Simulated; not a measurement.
# Geometry relaxation of AlNH5O2F

- system: AlNH5O2F
- method: RKS PBE0/def2-SVP

The input holds or restrains some coordinates. It belongs to a series of runs on one base structure; here: pulled along the bonds that form and break, towards end B. Figures and captions count atoms from 1; the log counts them from 0 in places.

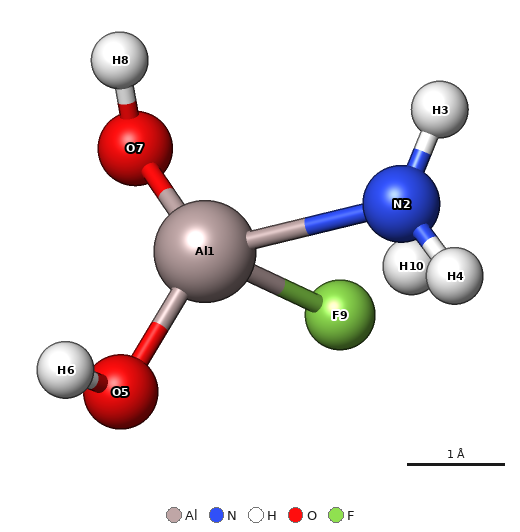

Figure 1. The input geometry (ball-and-stick view, seen at a tilt; atoms are numbered from 1 in the order of the input). Sticks mark near contacts. Bond lengths as drawn: Al–F 1.99 Å, Al–N 2.27 Å, Al–O 1.78 Å, H–N 1.06 Å and H–O 1.01 Å.

Input file
```yaml
crystal:
  periodic: [false, false, false]
  atoms:
    - { symbol: Al, position_ang: [0.0, 0.0, 0.0] }
    - { symbol: "N", position_ang: [0.0, 0.0, 2.27] }
    - { symbol: H, position_ang: [-0.877, -0.2713, 2.8] }
    - { symbol: H, position_ang: [0.877, 0.2713, 2.8] }
    - { symbol: O, position_ang: [1.5415, 0.0, -0.89] }
    - { symbol: H, position_ang: [1.8414, -0.9519, -1.0449] }
    - { symbol: O, position_ang: [-1.5415, 0.0, -0.89] }
    - { symbol: H, position_ang: [-2.0512, -0.8467, -0.6815] }
    - { symbol: F, position_ang: [-0.2489, 1.872, 0.6275] }
    - { symbol: H, position_ang: [-0.1681, 1.2645, 1.7547] }
basis:
  gaussian: { orbitals: def2-SVP }
hamiltonian:
  xc: pbe0
relax:
  f_tol: 0.15
  max_steps: 25
  restrain:
    - { distance: [0, 8], at: 1.69, k: 30.0 }
    - { distance: [9, 1], at: 1.06, k: 30.0 }
    - { distance: [0, 1], at: 3.12, k: 30.0 }
    - { distance: [9, 8], at: 2.12, k: 30.0 }
output:
  orbitals: {}
```

Run as:
```bash
dft run input.yaml --threads 2 --pin off --max-ram 3072MiB --backend cpu --events-out ev --progress --plain --runs-dir out
```

Log
```
The last accepted step is kept in [file] (removed where the run ends without a failure and the disk answers)
Engine: dft, aarch64-unknown-linux-gnu
Functional definition: PBE0
  parameter a = 0.25
  parameter kappa = 0.804
  parameter beta = 0.06672455060314922
  exchange = (1 - a)*pbe_x(kappa = kappa, mu = beta*pi^2/3) + a*exact_x
  correlation = pbe_c(beta = beta)
1016 factors; integrals over basis functions are off by at most 3.7e-4 eV
mean field evaluation 1: about -14949.5252 eV, gradient 8.3e1 eV
mean field evaluation 2: about -14926.3813 eV, gradient 1.3e2 eV
mean field evaluation 4: about -14962.1215 eV, gradient 6.7e0 eV
mean field evaluation 8: about -14962.2228 eV, gradient 9.5e-2 eV
mean field -14962.22284369 eV, -549.8515477467 hartree, gradient 3.3e-5 eV, S^2 0.000000; 0 other end points of the search recorded, 0 dependent functions left out
the calculation of the forces begins
reference -14962.22287499 eV, -549.8515488971 hartree; 25, 25 occupied and 74, 74 virtual orbitals, 1016 factors
relax step   1: F+E_penalty+E_count = -14962.22284369 eV  Δ(F+E_penalty+E_count) = +0.000e0 eV  max|allowed force component| = 3.509e0 eV/Å  E_restraint = 24.19096553 eV  max|allowed force component, restraints' pulls added| = 2.550e1 eV/Å  Δτ_max = 0.0000 Å  (25 SCF iters, accepted)
  distance Al 0 - F 8 = 1.9900 Å
  distance H 9 - N 1 = 1.3758 Å
  distance Al 0 - N 1 = 2.2700 Å
  distance H 9 - F 8 = 1.2830 Å
these checks for a lower state are left out or cut short: starts, cluster_reference, orbital_swaps, neighbouring_geometries, increment
1016 factors; integrals over basis functions are off by at most 4.7e-4 eV
mean field evaluation 16: about -14961.8192 eV, gradient 1.6e1 eV
mean field -14962.77487168 eV, -549.8718344012 hartree, gradient 1.2e-5 eV, S^2 0.000000; 0 other end points of the search recorded, 0 dependent functions left out
[... from here on the field's lines of each further geometry are left out, up to the last ...]
relax step   2: F+E_penalty+E_count = -14962.77487168 eV  Δ(F+E_penalty+E_count) = -5.520e-1 eV  max|allowed force component| = 4.715e0 eV/Å  E_restraint = 9.71070318 eV  max|allowed force component, restraints' pulls added| = 1.734e1 eV/Å  Δτ_max = 0.1944 Å  (33 SCF iters, accepted)
relax step   3: F+E_penalty+E_count = -14963.37688073 eV  Δ(F+E_penalty+E_count) = -6.020e-1 eV  max|allowed force component| = 3.733e0 eV/Å  E_restraint = 2.17824131 eV  max|allowed force component, restraints' pulls added| = 7.408e0 eV/Å  Δτ_max = 0.1948 Å  (33 SCF iters, accepted)
relax step   4: F+E_penalty+E_count = -14963.58570602 eV  Δ(F+E_penalty+E_count) = -2.088e-1 eV  max|allowed force component| = 2.718e0 eV/Å  E_restraint = 0.14173958 eV  max|allowed force component, restraints' pulls added| = 2.012e0 eV/Å  Δτ_max = 0.1947 Å  (28 SCF iters, accepted)
relax step   5: F+E_penalty+E_count = -14963.74074139 eV  Δ(F+E_penalty+E_count) = -1.550e-1 eV  max|allowed force component| = 2.278e0 eV/Å  E_restraint = 0.06538866 eV  max|allowed force component, restraints' pulls added| = 1.003e0 eV/Å  Δτ_max = 0.2000 Å  (27 SCF iters, accepted)
relax step   6: F+E_penalty+E_count = -14963.91603905 eV  Δ(F+E_penalty+E_count) = -1.753e-1 eV  max|allowed force component| = 1.419e0 eV/Å  E_restraint = 0.02222425 eV  max|allowed force component, restraints' pulls added| = 1.129e0 eV/Å  Δτ_max = 0.1920 Å  (26 SCF iters, accepted)
relax step   7: F+E_penalty+E_count = -14964.02371335 eV  Δ(F+E_penalty+E_count) = -1.077e-1 eV  max|allowed force component| = 8.875e-1 eV/Å  E_restraint = 0.01819039 eV  max|allowed force component, restraints' pulls added| = 1.390e-1 eV/Å  Δτ_max = 0.2000 Å  (28 SCF iters, accepted)
relax step   8: F+E_penalty+E_count = -14964.01238868 eV  Δ(F+E_penalty+E_count) = +1.132e-2 eV  max|allowed force component| = 8.567e-1 eV/Å  E_restraint = 0.01394655 eV  max|allowed force component, restraints' pulls added| = 5.484e-1 eV/Å  Δτ_max = 0.1920 Å  (26 SCF iters, rejected (line search))
relax step   9: F+E_penalty+E_count = -14964.02972758 eV  Δ(F+E_penalty+E_count) = -6.014e-3 eV  max|allowed force component| = 8.497e-1 eV/Å  E_restraint = 0.01603590 eV  max|allowed force component, restraints' pulls added| = 2.451e-1 eV/Å  Δτ_max = 0.0938 Å  (27 SCF iters, accepted)
relax step  10: F+E_penalty+E_count = -14964.04071656 eV  Δ(F+E_penalty+E_count) = -1.099e-2 eV  max|allowed force component| = 8.620e-1 eV/Å  E_restraint = 0.01614499 eV  max|allowed force component, restraints' pulls added| = 1.770e-1 eV/Å  Δτ_max = 0.1000 Å  (27 SCF iters, accepted)
the calculation of the forces begins
reference -14964.05018898 eV, -549.9187014475 hartree; 25, 25 occupied and 74, 74 virtual orbitals, 1016 factors
relax step  11: F+E_penalty+E_count = -14964.05015633 eV  Δ(F+E_penalty+E_count) = -9.440e-3 eV  max|allowed force component| = 8.841e-1 eV/Å  E_restraint = 0.01689979 eV  max|allowed force component, restraints' pulls added| = 4.631e-2 eV/Å  Δτ_max = 0.1500 Å  (29 SCF iters, accepted)
  distance Al 0 - F 8 = 1.6800 Å
  distance H 9 - N 1 = 1.0382 Å
  distance Al 0 - N 1 = 3.0970 Å
  distance H 9 - F 8 = 2.1246 Å
1016 factors; integrals over basis functions are off by at most 8.1e-4 eV
mean field evaluation 96: about -14964.0497 eV, gradient 4.9e-1 eV
```

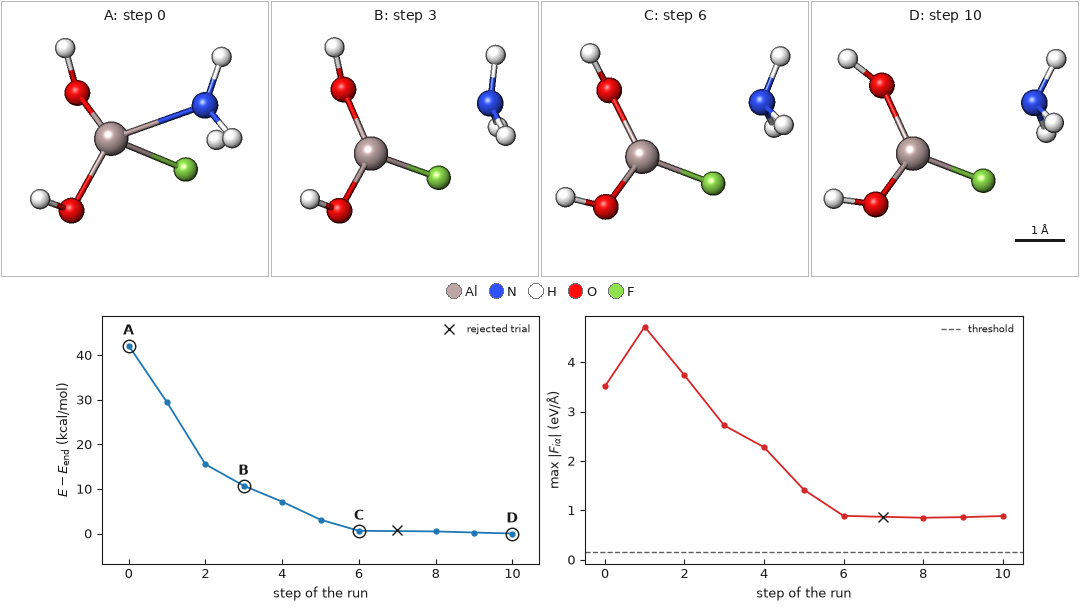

Figure 2. Frames of the restrained relaxation (ball-and-stick view, seen at a tilt) above the curves, on which the letters mark them (the first geometry is step 0 here and step 1 in the log).

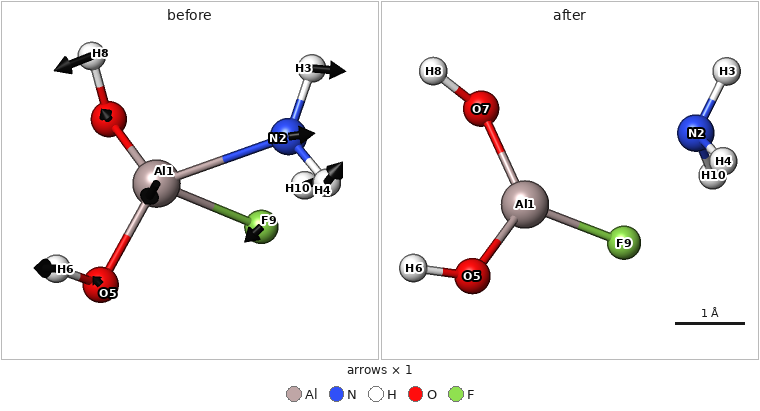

Figure 3. Before (left) and after (right) the restrained relaxation, at one scale (ball-and-stick view, seen at a tilt). The black arrows give the displacements, at true length. Over 10 geometry steps the energy falls by 42.1 kcal/mol. The largest force component goes from 3.5 to 0.88 eV/Å. The line search rejected the trial step at point 7 (counted from 0) and went back. The largest moves after the best rigid fit, 0.62 Å, are those of Al1 and H8. Largest moves by element: H 0.62 Å, Al 0.62 Å, N 0.40 Å, F 0.35 Å, O 0.23 Å. Among the contacts that change: Al1–N2 2.270 → 3.097 Å, N2–H10 1.376 → 1.038 Å, Al1–F9 1.990 → 1.680 Å, Al1–O5 1.780 → 1.692 Å. New bonds form: N2–H10 (1.38 → 1.04 Å). Among the angles that change: O7–Al1–F9 92.8° → 115.9°, Al1–O5–H6 109.5° → 126.8°, Al1–O7–H8 109.5° → 126.4°. (Atoms are counted from 1 in the order of the input.)

```
mean field -14964.05015633 eV, -549.9187002476 hartree, gradient 1.3e-5 eV, S^2 0.000000; 1 other end points of the search recorded, 0 dependent functions left out
the calculation of the forces begins
reference -14964.05018898 eV, -549.9187014475 hartree; 25, 25 occupied and 74, 74 virtual orbitals, 1016 factors
Total energy: -14964.05018898 eV, -549.9187014475 hartree
Atom 0 at    -0.067634     0.413965    -0.457965 Å, force    -0.008668     0.216851     0.841077 eV/Å
Atom 1 at    -0.053498     0.171277     2.629446 Å, force    -0.029140     0.654060    -0.884119 eV/Å
Atom 2 at    -0.873523     0.021432     3.212822 Å, force     0.010036     0.002523    -0.004718 eV/Å
Atom 3 at     0.772010     0.052160     3.211420 Å, force     0.005538     0.005642     0.006826 eV/Å
Atom 4 at     1.455519    -0.138499    -0.945438 Å, force    -0.004836    -0.002878    -0.008964 eV/Å
Atom 5 at     1.642561    -0.916851    -1.469058 Å, force     0.001458     0.001149     0.007694 eV/Å
Atom 6 at    -1.578012    -0.214627    -0.892403 Å, force     0.003987    -0.046305     0.002878 eV/Å
Atom 7 at    -1.761365    -1.112863    -1.167467 Å, force    -0.003415     0.035293    -0.016961 eV/Å
Atom 8 at    -0.089505     1.904013     0.317630 Å, force     0.006421    -0.206912    -0.286321 eV/Å
Atom 9 at    -0.073352     1.157893     2.306813 Å, force     0.018619    -0.659423     0.342608 eV/Å
Dipole moment:     0.004790    -0.604146     0.139009 e Å
```

Trajectory as extended XYZ (Å, eV, eV/Å), 10 of the 11 frames kept, from step=1 to step=11
```
10
Properties=species:S:1:pos:R:3:forces:R:3 step=1 energy=-14962.22284
Al    0.0000    0.0000    0.0000   -0.2707   3.5091   0.5620
N     0.0000    0.0000    2.2700   -0.2634   2.6237  -2.0591
H    -0.8770   -0.2713    2.8000    1.8498   0.4437  -0.3497
H     0.8770    0.2713    2.8000   -1.5345  -1.2455  -0.2828
O     1.5415    0.0000   -0.8900   -0.6888  -2.6660   0.9068
H     1.8414   -0.9519   -1.0449   -0.3797   2.0429   0.1449
O    -1.5415    0.0000   -0.8900    0.1127  -2.9115   1.5834
H    -2.0512   -0.8467   -0.6815    0.7557   1.7796  -0.6974
F    -0.2489    1.8720    0.6275    0.6718  -1.6323   0.2949
H    -0.1681    1.2645    1.7547   -0.2529  -1.9437  -0.1031
10
Properties=species:S:1:pos:R:3:forces:R:3 step=2 energy=-14962.77487
Al   -0.0088    0.1061   -0.1627   -0.3085   4.0410   1.1633
N    -0.0110    0.0610    2.4043   -0.3826   3.6335  -4.7153
H    -0.8736   -0.2708    2.8295    0.6913   0.1743   0.8040
H     0.8827    0.2615    2.8332   -0.1638  -0.9414   1.0985
O     1.5590   -0.0133   -0.9012   -0.5193  -1.6941   0.5595
H     1.8390   -0.9446   -1.0438   -0.0181   1.0284  -0.0404
O    -1.5668   -0.0180   -0.9059    0.0309  -2.0374   0.7715
H    -2.0480   -0.8431   -0.6827    0.1829   0.8133  -0.4972
F    -0.2395    1.8594    0.4817    0.7552  -2.0315  -0.4182
H    -0.1598    1.1397    1.8933   -0.2679  -2.9862   1.2743
10
Properties=species:S:1:pos:R:3:forces:R:3 step=3 energy=-14963.37688
Al   -0.0173    0.2199   -0.3099   -0.1508   3.1830   1.2394
N    -0.0183    0.1102    2.4946   -0.1689   1.5445  -3.7326
H    -0.8723   -0.2714    2.8543    0.2825  -0.2118   1.1359
H     0.8945    0.2466    2.8655    0.4723  -1.0168   1.5023
O     1.5629   -0.0295   -0.9014   -0.2713  -0.7858   0.2805
H     1.8393   -0.9399   -1.0448    0.2035   0.1392  -0.1446
O    -1.5789   -0.0409   -0.9114   -0.1156  -1.1497   0.0733
H    -2.0486   -0.8437   -0.6852   -0.2676  -0.1113  -0.2312
F    -0.2235    1.8477    0.3242    0.6745  -1.2241  -0.2888
H    -0.1646    1.0389    2.0600   -0.6587  -0.3673   0.1658
10
Properties=species:S:1:pos:R:3:forces:R:3 step=4 energy=-14963.58571
Al   -0.0261    0.3421   -0.4613   -0.1403   1.0474   0.8147
N    -0.0232    0.1229    2.5607    0.4498   1.5079  -2.7184
H    -0.8655   -0.2966    2.9146    0.4351  -0.2291   0.9657
H     0.9202    0.1950    2.9318   -0.6171  -0.8868   0.8402
O     1.5705   -0.0463   -0.9093   -0.4529  -0.1901   0.1462
H     1.8406   -0.9517   -1.0483    0.1794  -0.1771  -0.1468
O    -1.5992   -0.0774   -0.9389    0.3191  -0.4557  -0.0847
H    -2.0548   -0.8717   -0.6830   -0.2499  -0.3514  -0.0747
F    -0.1863    1.8680    0.2203    0.3923   0.1217   0.0374
H    -0.2030    1.0535    2.1592   -0.3153  -0.3868   0.2203
10
Properties=species:S:1:pos:R:3:forces:R:3 step=5 energy=-14963.74074
Al    0.0097    0.3541   -0.4938   -0.2448   1.0314   1.2019
N    -0.0829    0.1686    2.5584    0.0425   1.4865  -2.2782
H    -0.8791   -0.2551    3.0000    0.3168  -0.3110   0.8339
H     0.8633    0.1705    2.9130   -0.2616  -0.6391   0.7901
O     1.5756   -0.0683   -1.0045   -0.2968  -0.3264   0.1028
H     1.8121   -0.9711   -1.2240    0.0850   0.0470  -0.1148
O    -1.5650   -0.1057   -0.9207    0.2043  -0.4253  -0.1243
H    -1.9784   -0.9379   -0.7042   -0.1272  -0.1622  -0.0976
F    -0.0938    1.8307    0.3107    0.3289   0.0530  -0.3852
H    -0.2882    1.1522    2.3109   -0.0473  -0.7539   0.0714
10
Properties=species:S:1:pos:R:3:forces:R:3 step=7 energy=-14964.02371
Al   -0.0281    0.4498   -0.4946    0.0592   0.1692   0.8875
N    -0.0603    0.1492    2.5847   -0.1748   0.5865  -0.8149
H    -0.8555   -0.1241    3.1623    0.0966   0.1141  -0.0765
H     0.7755    0.1183    3.1669   -0.0639   0.0465  -0.0779
O     1.4968   -0.1157   -0.9595    0.0692  -0.1390  -0.0651
H     1.6474   -0.9495   -1.4100   -0.0013   0.1281   0.0264
O    -1.5209   -0.1742   -0.9763   -0.1196  -0.0675   0.0364
H    -1.8387   -1.0726   -0.8939    0.0113   0.0209  -0.0609
F    -0.0440    1.9276    0.3015   -0.0074  -0.1305  -0.2898
H    -0.1990    1.1292    2.2648    0.1308  -0.7283   0.4347
10
Properties=species:S:1:pos:R:3:forces:R:3 step=8 energy=-14964.01239 accepted=F
Al   -0.0212    0.4316   -0.4768   -0.0996   0.2697   0.7614
N    -0.1283    0.1443    2.6037    0.0568   0.7254  -0.3867
H    -0.8949    0.0188    3.2843    0.5434   0.0674  -0.4259
H     0.7699    0.0073    3.0900   -0.5484   0.0879  -0.1582
O     1.5046   -0.0983   -0.9827    0.0585  -0.1042   0.0369
H     1.6594   -0.9085   -1.4713    0.0014   0.0781   0.0178
O    -1.5086   -0.2028   -0.9639   -0.0930  -0.0904   0.0350
H    -1.8092   -1.1103   -0.9215    0.0198   0.0512  -0.0421
F    -0.0484    1.9193    0.3057    0.0437  -0.2286  -0.2665
H    -0.1502    1.1366    2.2784    0.0172  -0.8567   0.4283
10
Properties=species:S:1:pos:R:3:forces:R:3 step=9 energy=-14964.02973
Al   -0.0317    0.4410   -0.4870   -0.0069   0.2112   0.8497
N    -0.0833    0.1441    2.5944   -0.0934   0.6421  -0.6497
H    -0.8712   -0.0503    3.2181    0.2074   0.0752  -0.1733
H     0.7747    0.0718    3.1446   -0.1648   0.0206  -0.0982
O     1.4967   -0.1132   -0.9576    0.0351  -0.0584  -0.0028
H     1.6511   -0.9269   -1.4392    0.0083   0.0521   0.0004
O    -1.5211   -0.1890   -0.9759   -0.0783  -0.0432   0.0438
H    -1.8266   -1.0943   -0.9304    0.0210   0.0306  -0.0490
F    -0.0520    1.9241    0.3048    0.0050  -0.2169  -0.3036
H    -0.1633    1.1306    2.2740    0.0666  -0.7134   0.3826
10
Properties=species:S:1:pos:R:3:forces:R:3 step=10 energy=-14964.04072
Al   -0.0470    0.4243   -0.4738    0.0230   0.2004   0.8275
N    -0.0767    0.1557    2.6122    0.0396   0.6949  -0.8620
H    -0.8828    0.0058    3.2141   -0.0083  -0.0050   0.0049
H     0.7615    0.0460    3.1797   -0.0298  -0.0113  -0.0085
O     1.4845   -0.1212   -0.9488   -0.0189  -0.0482  -0.0134
H     1.6508   -0.9033   -1.4757    0.0089   0.0281   0.0117
O    -1.5463   -0.2014   -0.9409   -0.0822  -0.1770   0.0211
H    -1.8051   -1.1214   -1.0242    0.0644   0.1736  -0.0263
F    -0.0621    1.9096    0.3105   -0.0099  -0.1853  -0.2832
H    -0.1036    1.1438    2.2927    0.0132  -0.6702   0.3281
10
Properties=species:S:1:pos:R:3:forces:R:3 step=11 energy=-14964.05016
Al   -0.0676    0.4140   -0.4580   -0.0087   0.2169   0.8411
N    -0.0535    0.1713    2.6294   -0.0291   0.6541  -0.8841
H    -0.8735    0.0214    3.2128    0.0100   0.0025  -0.0047
H     0.7720    0.0522    3.2114    0.0055   0.0056   0.0068
O     1.4555   -0.1385   -0.9454   -0.0048  -0.0029  -0.0090
H     1.6426   -0.9169   -1.4691    0.0015   0.0011   0.0077
O    -1.5780   -0.2146   -0.8924    0.0040  -0.0463   0.0029
H    -1.7614   -1.1129   -1.1675   -0.0034   0.0353  -0.0170
F    -0.0895    1.9040    0.3176    0.0064  -0.2069  -0.2863
H    -0.0734    1.1579    2.3068    0.0186  -0.6594   0.3426
```

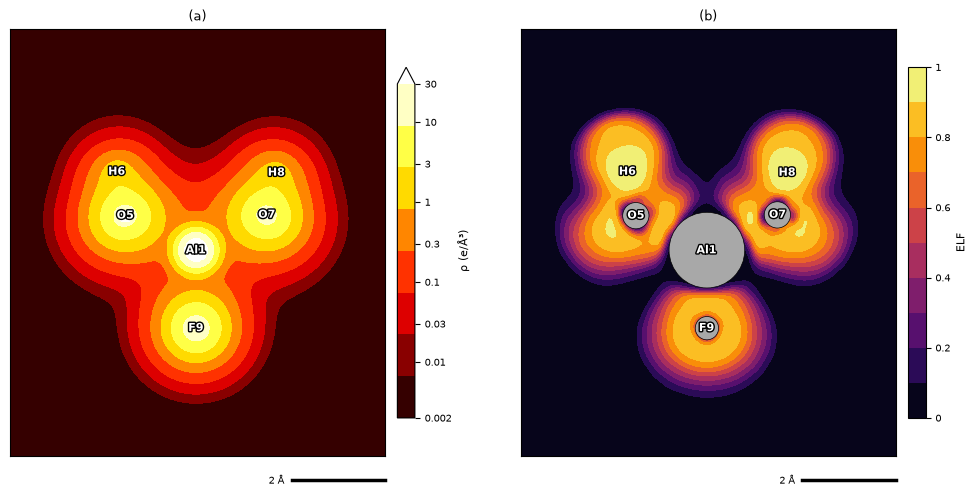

Figure 4. (a) electron density; (b) electron localisation function on the plane of atoms Al1, O5 and H6. Grey discs, where drawn, cover atomic cores. The section cuts through Al, O, H and F sites. Al–F (1.68 Å): ρ is about 0.76 e/Å³ halfway; the ELF peaks at about 0.85 in the valence shell of F, 0.6 Å from its nucleus, and is about 0.25 at the midpoint. Al–O (1.69 Å): ρ is about 0.86 e/Å³ halfway; the ELF peaks at about 0.85 in the valence shell of O, 0.6 Å from its nucleus, and is about 0.35 at the midpoint. O–H (0.96 Å): ρ is about 3.7 e/Å³ halfway, with its minimum of 2.4 e/Å³ about 0.8 Å from O; the ELF climbs to about 1 towards the hydrogen, as it does in any bond to H (a covalent bond by its length).

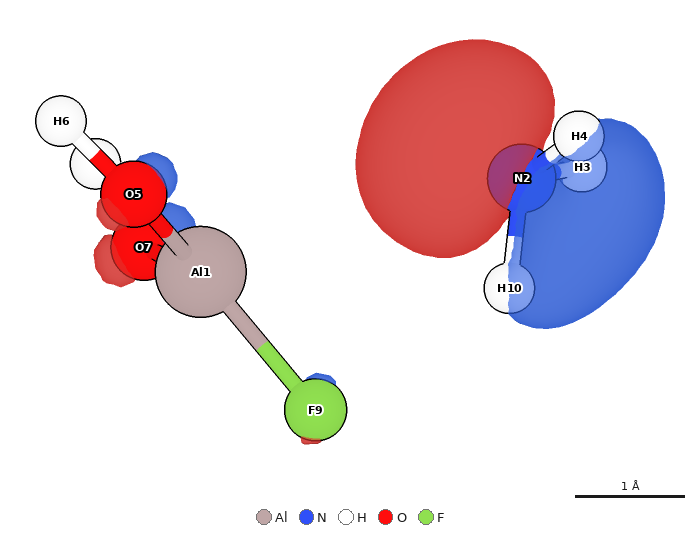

Figure 5. One frontier orbital at ±0.15 Å⁻³ᐟ² (red and blue are the two phases), seen from the side. The HOMO, at −7.81 eV.

Key numbers

```csv
quantity,value
outcome,converged under the restraints of the input
total energy,−14964.0502 eV
mean-field energy,−14964.0502 eV
"largest force (length of the vector) at the end, held atoms and coordinates included",1.100 eV/Å
hardware,"2 threads of Arm Neoverse V1, 24 GiB of memory available, shared host"
wall time,27 s (CPU time 52 s)
peak memory,0.2 GiB
```
